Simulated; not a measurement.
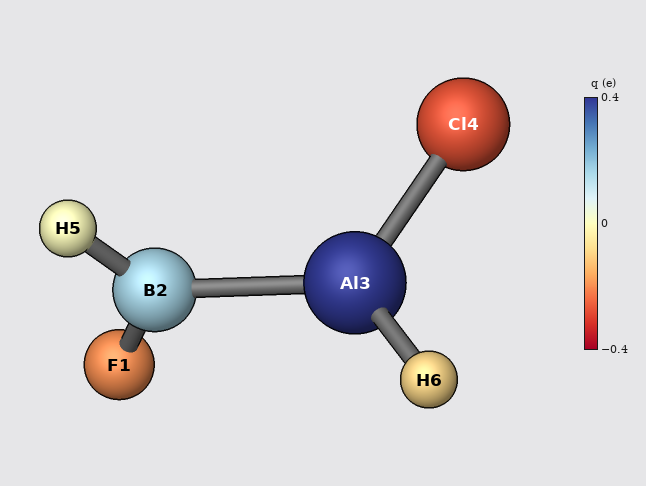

Atoms are coloured by their Mulliken charges. Computed geometry: PBE0-D4/def2-TZVP optimisation. No frequency run is at hand to confirm it as a minimum. Properties computed with RKS PBE0-D4/def2-TZVP.

Question: Which atom carries the highest charge (most positive or least negative)?

Answer: Al3 (0.39 e).

Question: And the lowest?

Answer: Cl4 (−0.27 e).

List the Mulliken charges.

| atom | value (e) |
| --- | --- |
| F1 | −0.20 |
| B2 | 0.16 |
| Al3 | 0.39 |
| Cl4 | −0.27 |
| H5 | 0.00 |
| H6 | −0.09 |

Mulliken values depend strongly on the basis set and can even reverse the polarity of a bond.

Run time: the PBE0-D4/def2-TZVP run behind this (6 atoms in its input) took 36 s of wall time on 2 threads of Arm Neoverse V2. The host was shared, and the program was a development build.
